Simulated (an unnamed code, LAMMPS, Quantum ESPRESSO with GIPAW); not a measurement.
# Zr2Si5Ca3O17: predicting 91Zr parameters site by site

The model is a zirconosilicate glass of 27 atoms, Zr2Si5Ca3O17, relaxed by DFT.

```xyz
27
Lattice="7.1391 0.0348 0.1009 0.0348 7.3497 0.1250 0.1009 0.1250 7.3685" Properties=species:S:1:pos:R:3 pbc="T T T"
Zr    5.1795    2.4617    1.1367
Zr    5.0741    5.1958    3.8388
Si    7.0693    4.7882    6.6493
Si    5.2152    7.2644    6.5132
Si    2.7324    3.6978    6.3268
Si    3.2268    6.9993    1.6197
Si    0.4320    7.3318    2.6065
Ca    6.3757    2.0875    4.4670
Ca    1.7177    7.4027    6.2373
Ca    2.8257    2.4557    3.5986
O     5.0004    3.2764    3.0253
O     1.5811    7.0807    1.3934
O     3.7127    1.0899    2.0003
O     1.9963    2.3227    5.7914
O     1.5777    4.9291    6.5259
O     6.5002    4.2579    5.2236
O     6.5984    1.2644    2.1127
O     3.8607    6.9007    7.4086
O     4.8094    7.0347    4.9666
O     1.1157    0.5649    3.8591
O     3.6212    3.4867    7.6632
O     6.5870    6.3814    6.8549
O     6.7031    6.0211    2.9450
O     6.5377    3.7869    0.5413
O     3.5870    4.2283    5.0379
O     5.6256    1.4551    6.6394
O     3.6377    5.7642    2.5423
```

Atoms are numbered through the whole cell, in this order.

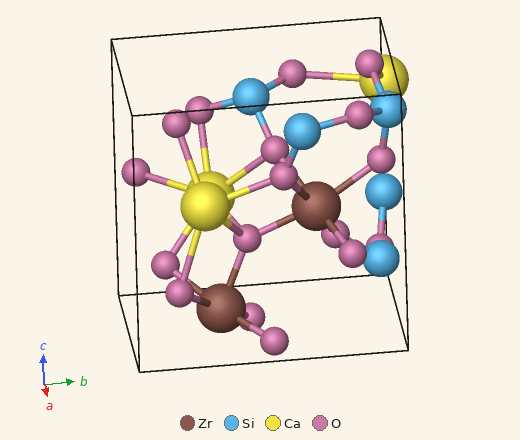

The relaxed model (zirconium brown, silicon blue, calcium yellow, oxygen pink).

```
atom  surroundings          further  mean bond (Å)  bridge angle (°)
 Zr1         Zr[6]  next 5 Si, 1 Zr          2.102               141
 Zr2         Zr[6]  next 5 Si, 1 Zr          2.108               140
```

**Question.** What NMR parameters does DFT with PBE give for these sites (GIPAW shieldings, PAW field gradients)?

σ_iso holds no macroscopic shape term. C_Q is for 91Zr.

```
atom  σ_iso (ppm)  span (ppm)  C_Q (MHz)   η_Q
 Zr1         1655         139      -30.8  0.09
 Zr2         1649         171      -29.9  0.86
```

A cell this small, quenched at 20 K/ps, samples local units but gives no reliable shares of them. The k mesh (2×2×2, shifted) is coarse and was not converged for this cell.

Source: calculation with the unnamed code and Quantum ESPRESSO with GIPAW.

Measured cost of this study's runs, whether or not they are used above (PBE, Ca3Zr2Si5O17, 27 atoms, k-mesh 2×2×2), on shared hosts:

| program | run | cutoff | hardware | wall time |
| --- | --- | --- | --- | --- |
| unnamed code | SCF and fields at the nuclei | 420 eV | 4 threads of Arm Neoverse V2 | 9.1 s |

Each time is that of one step. Some steps read the files of earlier runs, which need not all be listed here.

[Logs are printed without paths, hosts, clocks, repeated set-up lines and the standing remarks that a program may print on its own settings, such as how far it seeks lower states.]

[Hosts, paths, dates, database ids (printed as entryN), source tags and the programs' standing remarks are cut or masked in the printed files.]

[Where a shifted k mesh is named, it is that of the shielding runs; field gradients and relaxations by the unnamed code can have run on the unshifted mesh.]

[This study's Quantum ESPRESSO runs used a patched development version (8.0dev).]
